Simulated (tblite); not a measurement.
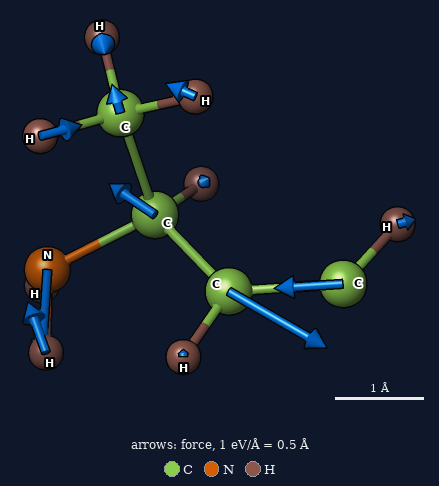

Starting geometry of C$_{4}$H$_{8}$N (multiplicity 2) with the computed forces as blue arrows. Style: ball-and-stick. Shown at a tilt.

Theory: GFN2-xTB geometry optimisation, gas phase in tblite 0.8.0. 

What follows when this structure is relaxed?

Answer. It isn't relaxed: the largest force vector, on a C atom, is 2.73 eV/Å. The final displacements have little in common with the starting forces (cosine between the two patterns 0.21). Over 92 geometry steps the energy falls by 11.1 kcal/mol. An H atom moves most after the best rigid fit: 0.78 Å. By element the largest moves are H 0.78 Å, C 0.37 Å, N 0.34 Å. Among the contacts that change: C–C 1.477 → 1.552 Å, H–N 1.054 → 1.014 Å, C–H 1.121 → 1.089 Å, C–C 1.317 → 1.287 Å. Bond angles that change, for instance: C–C–H 127.4° → 136.0°, C–N–H 106.3° → 111.2°, C–C–H 116.2° → 112.1°. Among other motions, groups turn about C–N by about 50°, C–C by about 35°, C–C by about 25°. Cost: 0.71 s on 1 thread of Intel(R) Xeon(R) Platinum 8259CL CPU @ 2.50GHz, on a shared host.
